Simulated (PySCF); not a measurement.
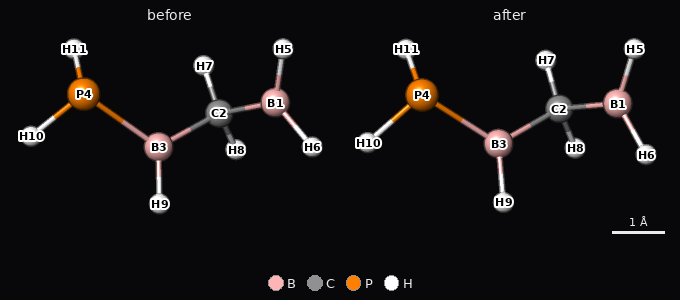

The structure of CH$_{7}$B$_{2}$P before (left) and after (right) a relaxation, at one scale.

Style: ball-and-stick. Shown face on.

The start comes from GFN2-xTB. Its atoms were then displaced at random by about 0.01 Å.

Level of theory: PySCF, PBE0-D3(BJ)/def2-SVP geometry optimisation, gas phase. 

Question: Describe what moved and what it gained.

Answer: The atom that moves furthest after the best rigid fit is H5 (0.23 Å). Largest moves by element: H 0.23 Å, C 0.09 Å, P 0.08 Å, B 0.07 Å. Near-neighbour distances that change, for instance: P4–H10 1.354 → 1.420 Å, B3–H9 1.146 → 1.211 Å, B3–P4 1.916 → 1.881 Å, C2–H8 1.073 → 1.108 Å. Bond angles that change, for instance: B3–C2–H8 107.5° → 103.3°, B3–P4–H11 100.1° → 103.9°, B1–C2–H8 110.5° → 106.8°. After 9 geometry steps the energy has fallen by 4.68 kcal/mol. Cost: 18 s on 1 thread of Intel(R) Xeon(R) 6975P-C, with other jobs on the host.
